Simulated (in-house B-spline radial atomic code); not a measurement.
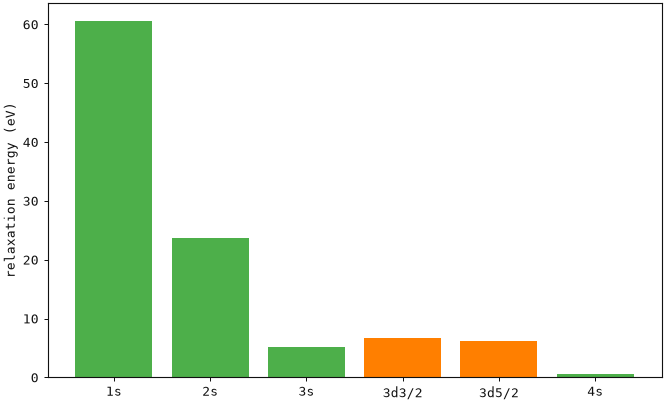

Po⁴⁹⁺ (Z = 84, 35 electrons) in the configuration [Ar] 3d10 4s2 4p5 (open shells shared over both j by 2j + 1). The calculation used an in-house B-spline radial code at this level: Dirac-Hartree-Fock, average of configuration, Fermi nucleus, basis-set limit. One electron is taken from each of the shells shown in turn, and the ion is relaxed; bars are coloured by l. The plot shows the relaxation energy, Koopmans' value −ε less the difference of self-consistent energies.

**Which hole relaxes most, and what are the binding energies?**

Among the shells shown the largest bar is that of 1s. 1s: −ε = 96.31 keV, relaxed 96.25 keV, relaxation 60.6 eV; 2s: −ε = 19.63 keV, relaxed 19.60 keV, relaxation 23.7 eV; 3s: −ε = 6666 eV, relaxed 6660 eV, relaxation 5.18 eV; 3d3/2: −ε = 5304 eV, relaxed 5297 eV, relaxation 6.72 eV; 3d5/2: −ε = 5181 eV, relaxed 5175 eV, relaxation 6.24 eV; 4s: −ε = 3137 eV, relaxed 3136 eV, relaxation 0.638 eV.

Cost: 7 timed runs behind this took 0.37 to 0.54 s of wall time each (median 0.37 s), on one thread (processor not recorded).
